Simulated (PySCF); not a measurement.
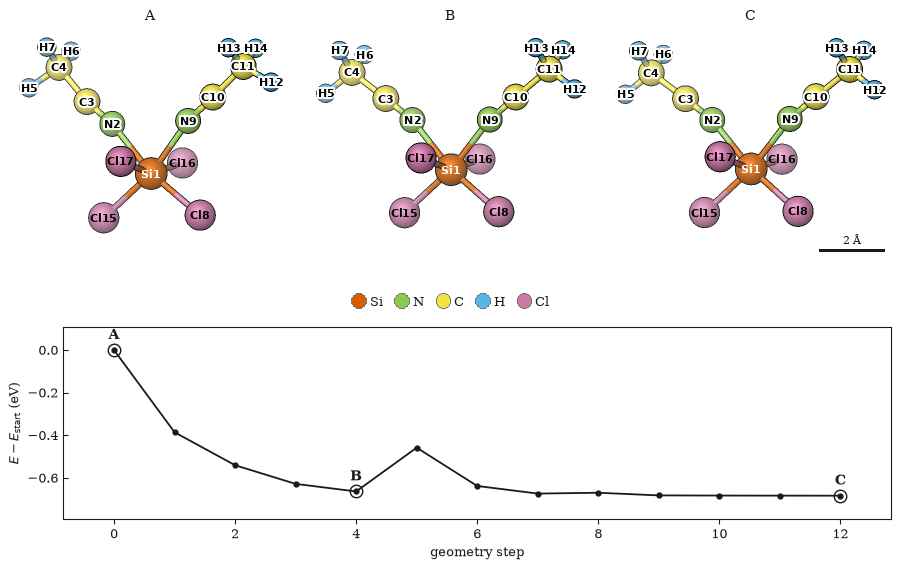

Frames of a relaxation of C4H6Cl4N2Si, marked on the history of the run. A ball-and-stick model, seen at a tilt.

The start comes from GFN1-xTB. Its atoms were then displaced at random by about 0.03 Å.

The calculation used PBE0-D3(BJ)/def2-SVP geometry optimisation, gas phase in PySCF 2.14.0, density-fitted response routines. 

What happens along the run?

The largest move after the best rigid fit is that of C4, 0.31 Å. Largest moves by element: C 0.31 Å, H 0.30 Å, Si 0.17 Å, Cl 0.17 Å, N 0.12 Å. Some distances before and after: Si1–Cl16 2.277 → 2.155 Å, Si1–Cl17 2.050 → 2.155 Å, C4–H5 1.191 → 1.100 Å, C11–H13 1.013 → 1.099 Å. Among the angles between lasting bonds that change: C3–C4–H5 100.9° → 108.8°, N2–C3–C4 171.0° → 178.5°, H6–C4–H7 115.3° → 109.5°. After 12 geometry steps the energy has fallen by 0.683 eV. Cost: 2.3 min on 2 threads of Intel(R) Xeon(R) 6975P-C, on a shared host. From step 0 to 4: C and H atoms move most (0.29 Å), energy −0.664 eV. From step 4 to 12: Cl16 moves most (0.07 Å), energy −0.020 eV.

| step | E − E(0), eV |
| --- | --- |
| 0 | 0.0000 |
| 1 | -0.3857 |
| 2 | -0.5405 |
| 3 | -0.6281 |
| 4 | -0.6637 |
| 5 | -0.4581 |
| 6 | -0.6379 |
| 7 | -0.6737 |
| 8 | -0.6697 |
| 9 | -0.6822 |
| 10 | -0.6828 |
| 11 | -0.6833 |
| 12 | -0.6834 |
